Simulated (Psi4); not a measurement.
**AlH₅O: field calculation**

AlH₅O (Al(H2O)H3), computed with CEPA(1)/6-31+G*, RHF, in an applied electric field (Psi4 1.11).

The geometry comes from this level: GFN2-xTB.

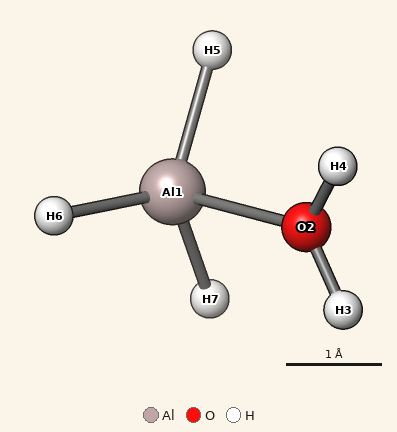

The input geometry (ball-and-stick view, seen at a tilt; atoms are numbered from 1 in the order of the input). Sticks mark near contacts.

**The input (job.inp)**
```
memory 1600 mb

molecule m {
  0 1
  Al     0.07213085    -0.11963856    -1.65917954
  O     -0.04712977     0.07201746     1.90684704
  H     -1.38838178    -0.60371081     2.94009260
  H      1.11108337     1.07370459     2.89371872
  H      3.03716783    -0.07579691    -1.84888914
  H     -1.39034710     2.35418301    -2.39906401
  H     -1.39452339    -2.70075878    -1.83352567
  units bohr
  symmetry c1
  no_reorient
  no_com
}

set globals {
  scf_type df
  freeze_core true
  perturb_h true
  perturb_with dipole
  perturb_dipole [0.0, 0.0, -0.005]
}

E, wfn = energy('cepa(1)/6-31+G*', return_wfn=True)
```

Command:
```bash
psi4 -i job.inp -o job.out -n 1
```

**The program's output**
```
Psi4 1.11 release

   => Loading Basis Set <=

    Name: 6-31+G*
    Role: ORBITAL
    Keyword: BASIS

         ---------------------------------------------------------
                                   SCF
                              RHF Reference
                        1 Threads,   1525 MiB Core
         ---------------------------------------------------------

  ==> Geometry <==

    Molecular point group: c1
    Full point group: C1

    Geometry (in Bohr), charge = 0, multiplicity = 1:

       Center              X                  Y                   Z               Mass
    ------------   -----------------  -----------------  -----------------  -----------------
         AL           0.072130850000    -0.119638560000    -1.659179540000    26.981538530000
         O           -0.047129770000     0.072017460000     1.906847040000    15.994914619570
         H           -1.388381780000    -0.603710810000     2.940092600000     1.007825032230
         H            1.111083370000     1.073704590000     2.893718720000     1.007825032230
         H            3.037167830000    -0.075796910000    -1.848889140000     1.007825032230
         H           -1.390347100000     2.354183010000    -2.399064010000     1.007825032230
         H           -1.394523390000    -2.700758780000    -1.833525670000     1.007825032230

  Running in c1 symmetry.

  Rotational constants: A =      1.95089  B =      0.34245  C =      0.33295 [cm^-1]
  Rotational constants: A =  58486.13964  B =  10266.30248  C =   9981.61517 [MHz]
  Nuclear repulsion =   63.240301096542453

  Charge       = 0
  Multiplicity = 1
  Electrons    = 26
  Nalpha       = 13
  Nbeta        = 13

  ==> Algorithm <==

  SCF Algorithm Type is DF.
  DIIS enabled.
  MOM disabled.
  Fractional occupation disabled.
  Guess Type is SAD.
  Energy threshold   = 1.00e-08
  Density threshold  = 1.00e-08
  Integral threshold = 1.00e-12

  ==> Primary Basis <==

  Basis Set: 6-31+G*
    Blend: 6-31+G*
    Number of shells: 28
    Number of basis functions: 52
    Number of Cartesian functions: 52
    Spherical Harmonics?: false
    Max angular momentum: 2

   => Loading Basis Set <=

    Name: (6-31+G* AUX)
    Role: JKFIT
    Keyword: DF_BASIS_SCF

  ==> Integral Setup <==

  DFHelper Memory: AOs need 0.009 GiB; user supplied 1.118 GiB.
  SCF_SUBTYPE=INCORE selected. In-core MEM_DF algorithm will be used.
  Using in-core AOs.

  ==> MemDFJK: Density-Fitted J/K Matrices <==

    J tasked:                   Yes
    K tasked:                   Yes
    wK tasked:                   No
    Memory [MiB]:              1144
    Algorithm:                 Core
    Schwarz Cutoff:           1E-12
    Mask sparsity (%):       0.0740
    Fitting Condition:        1E-10

   => Auxiliary Basis Set <=

  Basis Set: (6-31+G* AUX)
    Blend: HEAVY-AUG-CC-PVDZ-JKFIT
    Number of shells: 113
    Number of basis functions: 376
    Number of Cartesian functions: 376
    Spherical Harmonics?: false
    Max angular momentum: 3

  Perturbing V by -0.005000 mu(z).
  Minimum eigenvalue in the overlap matrix is 2.6716370247E-03.
  Reciprocal condition number of the overlap matrix is 3.6926983811E-04.
    Using symmetric orthogonalization.

  ==> Pre-Iterations <==

  SCF Guess: Superposition of Atomic Densities via on-the-fly atomic UHF (no occupation information).

   -------------------------
    Irrep   Nso     Nmo
   -------------------------
     A         52      52
   -------------------------
    Total      52      52
   -------------------------

  ==> Iterations <==

                           Total Energy        Delta E     RMS |[F,P]|

   @DF-RHF iter SAD:  -318.86427511559623   -3.18864e+02   0.00000e+00
   @DF-RHF iter   1:  -319.60440147598348   -7.40126e-01   7.05697e-03 DIIS/ADIIS
   @DF-RHF iter   2:  -319.65621181068389   -5.18103e-02   3.56812e-03 DIIS/ADIIS
   @DF-RHF iter   3:  -319.66816018873601   -1.19484e-02   6.36821e-04 DIIS/ADIIS
   @DF-RHF iter   4:  -319.66881716524176   -6.56977e-04   1.17398e-04 DIIS/ADIIS
   @DF-RHF iter   5:  -319.66884703147178   -2.98662e-05   2.37166e-05 DIIS
   @DF-RHF iter   6:  -319.66884877142735   -1.73996e-06   3.37358e-06 DIIS
   @DF-RHF iter   7:  -319.66884881167658   -4.02492e-08   5.27123e-07 DIIS
   @DF-RHF iter   8:  -319.66884881260739   -9.30811e-10   8.21968e-08 DIIS
   @DF-RHF iter   9:  -319.66884881262871   -2.13163e-11   1.67770e-08 DIIS
   @DF-RHF iter  10:  -319.66884881262934   -6.25278e-13   2.90803e-09 DIIS
  Energy and wave function converged.

  ==> Post-Iterations <==

    Orbital Energies [Eh]
    ---------------------

    Doubly Occupied:

       1A    -58.422470     2A    -20.677117     3A     -4.847272
       4A     -3.163157     5A     -3.160248     6A     -3.160038
       7A     -1.461625     8A     -0.833774     9A     -0.750357
      10A     -0.622627    11A     -0.510435    12A     -0.402724
      13A     -0.394431

    Virtual:

      14A      0.039440    15A      0.063902    16A      0.075291
      17A      0.080687    18A      0.151640    19A      0.176727
      20A      0.203648    21A      0.225016    22A      0.230511
      23A      0.249176    24A      0.295370    25A      0.321892
      26A      0.358438    27A      0.387057    28A      0.418921
      29A      0.458503    30A      0.466378    31A      0.521643
      32A      0.722340    33A      0.784265    34A      0.830841
      35A      0.831595    36A      0.909764    37A      1.224787
      38A      1.240806    39A      1.315053    40A      1.332673
      41A      1.353300    42A      1.418495    43A      1.451867
      44A      1.532790    45A      1.724279    46A      1.916127
      47A      2.057945    48A      2.397197    49A      2.537398
      50A      2.565654    51A      2.899451    52A      4.282968

    Final Occupation by Irrep:
              A
    DOCC [    13 ]
    NA   [    13 ]
    NB   [    13 ]

  @DF-RHF Final Energy:  -319.66884881262934

   => Energetics <=

    Nuclear Repulsion Energy =             63.2403010965424528
    One-Electron Energy =                -569.0057506125351665
    Two-Electron Energy =                 186.0966007033634071
    Total Energy =                       -319.6688488126293350

Computation Completed

Properties will be evaluated at   0.000000,   0.000000,   0.000000 [a0]

Properties computed using the SCF density matrix

 Multipole Moments:

 ------------------------------------------------------------------------------------
     Multipole            Electronic (a.u.)      Nuclear  (a.u.)        Total (a.u.)
 ------------------------------------------------------------------------------------

 L = 1.  Multiply by 2.5417464519 to convert [e a0] to [Debye]
 Dipole X            :         -0.6535351            0.5356618           -0.1178733
 Dipole Y            :          1.1327419           -0.9315405            0.2012014
 Dipole Z            :          8.8238097           -6.5622252            2.2615845
 Magnitude           :                                                    2.2735744

 ------------------------------------------------------------------------------------

	total time  =          1 seconds =       0.02 minutes
 MINTS: Wrapper to libmints.

   Calculation information:
      Number of threads:                 1
      Number of atoms:                   7
      Number of AO shells:              28
      Number of SO shells:              28
      Number of primitives:             66
      Number of atomic orbitals:        52
      Number of basis functions:        52

      Number of irreps:                  1
      Integral cutoff                 1.00e-12
      Number of functions per irrep: [  52 ]

 OEINTS: Overlap, kinetic, potential, dipole, and quadrupole integrals
         stored in file 35.

      Computing two-electron integrals...done
      Computed 900844 non-zero two-electron integrals.
        Stored in file 33.

        ==> Transform all two-electron integrals <==

	Presorting SO-basis two-electron integrals.
	Sorting File: SO Ints (nn|nn) nbuckets = 1
	Constructing frozen core operators
	Starting first half-transformation.
	Sorting half-transformed integrals.
	First half integral transformation complete.
	Starting second half-transformation.
	Two-electron integral transformation complete.

	total time  =          0 seconds =       0.00 minutes

        **********************************************************
        *                                                        *
        *                   CCSD Integral Sort                   *
        *                                                        *
        **********************************************************

        CC integral sort will use                     27.85 mb

        Number of (ab|cd) temporary files:                2
        Number of (ab|ci) temporary files:                3
        Starting temporary file number:                 270

        Initial sort........done.

        Sort (IJ|KL)........done.
        Sort (IJ|KA) 1/2....done.
        Sort (IJ|KA) 2/2....done.
        Sort (IA|JB)........done.
        Sort (IJ|AB)........done.
        Sort (IA|BC) 1/3....done.
        Sort (IA|BC) 2/3....done.
        Sort (IA|BC) 3/3....done.
        Sort (AB|CD) 1/2....done.
        Sort (AB|CD) 2/2....done.

	total time  =          0 seconds =       0.00 minutes

        *******************************************************
        *                                                     *
        *                       CEPA(1)                       *
        *        Coupled Electron Pair Approximation          *
        *                                                     *
        *                                                     *
        *******************************************************

  ==> Input parameters <==

        Freeze core orbitals?                 yes
        Use frozen natural orbitals?           no
        r_convergence:                  1.000e-07
        e_convergence:                  1.000e-06
        Number of DIIS vectors:                 8
        Number of frozen core orbitals:         6
        Number of active occupied orbitals:     7
        Number of active virtual orbitals:     39
        Number of frozen virtual orbitals:      0

  ==> Memory <==

        available memory =                           1525.88 mb
        minimum memory requirements for QCISD =         1.74 mb
        (T) algorithm:                                  1.25 mb (low-memory)
        memory requirements for QCISD(T) =              1.25 mb

  ==> Define tiling <==

        v(ab,cd) diagrams will be evaluated in   1 blocks.
        v(ab,ci) diagrams will be evaluated in   1 blocks over ov2.
        v(ab,ci) diagrams will be evaluated in   1 blocks over ov.

  Allocate cpu memory (     6.38 mb).....done.
  Initialize cpu memory..................done.

  Begin CEPA(1) iterations

   Iter  DIIS          Energy       d(Energy)          |d(T)|     time
      0   0 1   -0.2484438129   -0.2484438129    0.2497954100        0
      1   1 1   -0.2626394124   -0.0141955995    0.0542589764        0
      2   2 1   -0.2731081364   -0.0104687240    0.0208755507        0
      3   3 1   -0.2746149254   -0.0015067890    0.0070500548        0
      4   4 1   -0.2746090942    0.0000058313    0.0020404299        0
      5   5 1   -0.2746536491   -0.0000445550    0.0004724617        0
      6   6 1   -0.2746473627    0.0000062864    0.0001443088        0
      7   7 1   -0.2746444282    0.0000029345    0.0000355558        1
      8   8 1   -0.2746443409    0.0000000873    0.0000128207        0
      9   8 2   -0.2746443191    0.0000000218    0.0000044742        0
     10   8 3   -0.2746442986    0.0000000206    0.0000019281        0
     11   8 4   -0.2746443318   -0.0000000332    0.0000008063        0
     12   8 5   -0.2746443462   -0.0000000144    0.0000003140        0
     13   8 6   -0.2746443577   -0.0000000115    0.0000001095        0
     14   8 7   -0.2746443608   -0.0000000032    0.0000000417        0

  CEPA(1) iterations converged!

        OS SCS-MP2 correlation energy:          -0.231939355935
        SS SCS-MP2 correlation energy:          -0.018387005424
        SCS-MP2 correlation energy:             -0.250326361359
      * SCS-MP2 total energy:                 -319.919175173989

        OS MP2 correlation energy:              -0.193282796612
        SS MP2 correlation energy:              -0.055161016273
        MP2 correlation energy:                 -0.248443812886
      * MP2 total energy:                     -319.917292625515

        OS CEPA(1) correlation energy:          -0.224720644472
        SS CEPA(1) correlation energy:          -0.049923716347
        CEPA(1) correlation energy:             -0.274644360819
      * CEPA(1) total energy:                 -319.943493173449

  Total time for CEPA(1) iterations:       0.27 s (user)
                                        0.26 s (system)
                                           1 s (total)

  Time per iteration:                   0.02 s (user)
                                        0.02 s (system)
                                        0.07 s (total)

	total time  =          1 seconds =       0.02 minutes

    Psi4 run time: 0:00:02.30
```

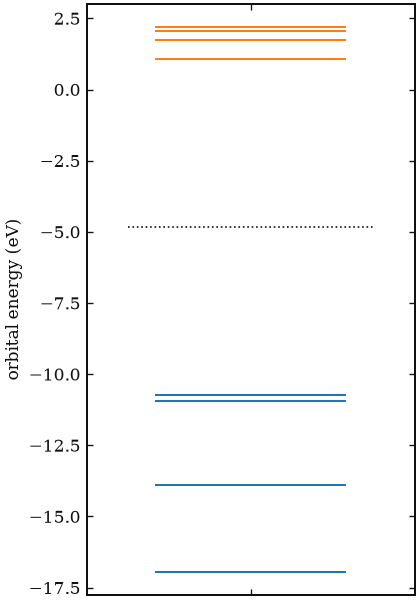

Orbital energies near the frontier (SCF reference); the dotted line parts filled from empty levels, and levels within 0.02 eV of each other stand side by side. Highest filled −10.73 eV, lowest empty 1.07 eV, 11.80 eV apart.

**Key numbers**

```json
{"quantity": "outcome", "value": "converged"}
{"quantity": "total energy", "value": "−319.943493 hartree"}
{"quantity": "SCF energy", "value": "−319.668849 hartree"}
{"quantity": "MP2 energy", "value": "−319.917293 hartree"}
{"quantity": "correlation energy", "value": "−0.274644 hartree"}
{"quantity": "basis functions", "value": "52"}
{"quantity": "HOMO of the SCF reference", "value": "−10.73 eV"}
{"quantity": "LUMO of the SCF reference", "value": "1.07 eV"}
{"quantity": "hardware", "value": "1 thread of Intel Xeon @ 2.90GHz (Ice Lake), 12 GiB of memory available, shared host"}
{"quantity": "wall time", "value": "4.2 s"}
{"quantity": "peak memory", "value": "0.24 GiB"}
```
